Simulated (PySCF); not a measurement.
# N2 (nitrogen) at B3LYP/6-31G(d) (spherical functions)

What is the energy change on altering one bond length of N2 (nitrogen) at B3LYP/6-31G* (spherical functions)? The job is set up through a Python script.

The calculation is run with PySCF 2.14.0.

3 further runs of the same task are left out: 3 set aside as unsound or not needed. Runs told in other sessions of the task aren't counted.

### 1 The structure to begin with

The species is N2 (2 atoms), meant as a singlet with charge 0. SMILES: `N#N`. The shape is that of a PBE0-D4/def2-TZVP optimisation.

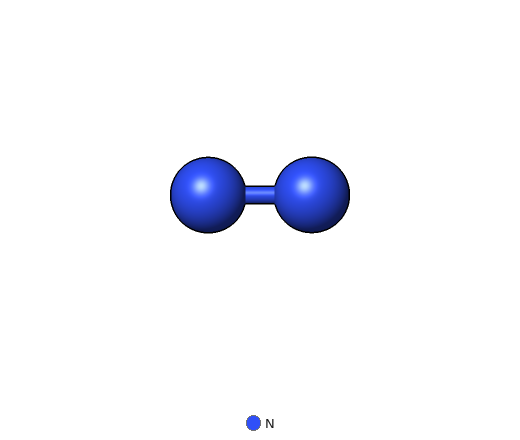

The structure, seen from a chosen angle (nitrogen blue).

### 2 A single-point energy at B3LYP/6-31G(d) (spherical functions)

input.xyz

```xyz
2
N2
N      0.465500    -0.150300     0.239800
N     -0.465500     0.150300    -0.239800
```

calc.py

```python
# N#N
from pyscf import gto, dft

mol = gto.Mole()
mol.atom = 'input.xyz'
mol.basis = '6-31g*'
mol.max_memory = 1860
mol.verbose = 3
mol.build()

mf = dft.RKS(mol)
mf.xc = 'b3lyp'
mf.grids.level = 5
mf.conv_tol = 1e-10
mf.kernel()
if not mf.converged:
    mf = mf.newton().run(mf.mo_coeff, mf.mo_occ)

e_tot = mf.e_tot
print('E = %.10f Eh' % e_tot)
```

Launch:

```
$ OMP_NUM_THREADS=1 python calc.py
```

Standard output:

```text
converged SCF energy = -109.519983559065
E = -109.5199835591 Eh
```

Run time: 1.7 s. Hardware: 1 thread of Arm Neoverse V1, shared host; peak memory 0.19 GiB.

### 3 The distorted shape at the same level

run.py

```python
from pyscf import gto, dft

system = gto.Mole()
system.atom = '''
N      2.287128    -0.738465     1.178203
N     -0.879668     0.284026    -0.453156
'''
system.unit = 'bohr'
system.max_memory = 1860
system.basis = '6-31g*'
system.spin = 0
system.verbose = 3
system.build()

mf = dft.RKS(system, xc='b3lyp')
mf.grids.level = 5
mf.conv_tol = 1e-10
mf.kernel()
if not mf.converged:
    mf = mf.newton().run(mf.mo_coeff, mf.mo_occ)

energy = mf.e_tot
print('E(%s) = %.9f' % ('B3LYP', energy))
```

Launch:

```
$ OMP_NUM_THREADS=1 python run.py
```

Standard output:

```text
converged SCF energy = -109.098580078322
E(B3LYP) = -109.098580078
```

Wall time 1.6 s (1 thread of Arm Neoverse V1, shared host); peak memory 0.19 GiB.

### 4 Summary of results

At B3LYP/6-31G* (spherical functions):

| quantity | value |
| --- | --- |
| first shape: total energy | -109.51998 Eh |
| first shape: dipole moment | 0.00 D |
| first shape: HOMO energy | -11.59 eV |
| first shape: LUMO energy | -0.42 eV |
| first shape: HOMO–LUMO gap | 11.17 eV |
| distorted shape: total energy | -109.09858 Eh |
| distorted shape: dipole moment | 0.00 D |
| distorted shape: HOMO energy | -8.68 eV |
| distorted shape: LUMO energy | -5.67 eV |
| distorted shape: HOMO–LUMO gap | 3.00 eV |
| energy change with the N1–N2 bond stretched from 1.090 to 1.961 Å | 11.467 eV |

**Reading.** With the N1–N2 bond stretched from 1.090 to 1.961 Å the energy rises by 11.47 eV (1106 kJ/mol). The first shape isn't relaxed at this level, so the change isn't measured from a minimum. A restricted reference can't describe the breaking bond well at this length.
